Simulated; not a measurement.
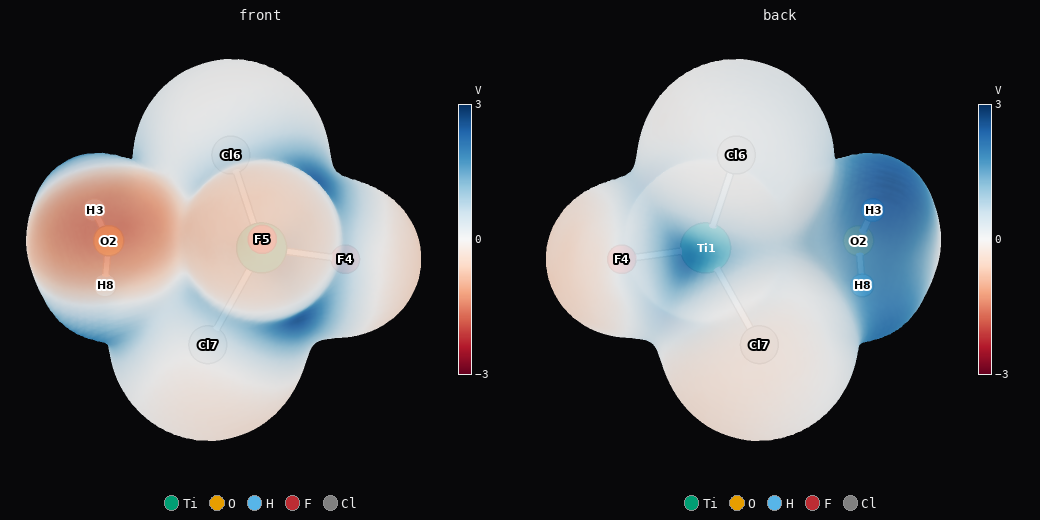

*Cl₂F₂Ti···H₂O. The molecular electrostatic potential painted on the density surface at 0.002 e/bohr³, seen from the front and from behind; the colour scale runs from red (negative) to blue (positive).*

Not at a stationary point (largest force 1.6 eV/Å).

Method: RKS r2SCAN-D4/def2-SVP.

Input

```
crystal:
  periodic: [false, false, false]
  atoms:
    - { symbol: Ti, position_ang: [0.0, 0.0, 0.0] }
    - { symbol: O, position_ang: [0.0, 0.0, 2.27] }
    - { symbol: H, position_ang: [-0.9095, -0.2814, 2.6071] }
    - { symbol: F, position_ang: [1.7257, 0.0, -0.6094] }
    - { symbol: F, position_ang: [-0.8619, 1.4933, -0.6094] }
    - { symbol: Cl, position_ang: [-1.1163, -1.9339, -0.7892] }
    - { symbol: Cl, position_ang: [0.9935, -2.3309, 0.8419] }
    - { symbol: H, position_ang: [0.5174, -1.2138, 2.0419] }
basis:
  gaussian: { orbitals: def2-SVP }
hamiltonian:
  xc: r2scan
  dispersion: d4
relax:
  f_tol: 0.15
  max_steps: 25
  restrain:
    - { distance: [0, 6], at: 2.37, k: 30.0 }
    - { distance: [7, 1], at: 1.01, k: 30.0 }
    - { distance: [0, 1], at: 3.12, k: 30.0 }
    - { distance: [7, 6], at: 2.57, k: 30.0 }
output:
  orbitals: {}
```

Launched as:

```sh
dft run input.yaml --threads 4 --pin off --max-ram 5120MiB --backend cpu --events-out ev --progress --plain --runs-dir out
```

The fields are those of the run's last geometry, not of the input's.

### Describe the electrostatic potential map.

The most negative region (about −1.5 V) lies over O2, the most positive (about +2.5 V) over Ti1 and H3. O2 is a likely acceptor of a hydrogen bond.

Timing: the r2SCAN-D4/def2-SVP relaxation behind this (8 atoms in its input) needed 1.7 min of wall time on 4 threads of Arm Neoverse V1, with a peak memory of 0.23 GiB. The host was shared with other jobs. The program was a development build.
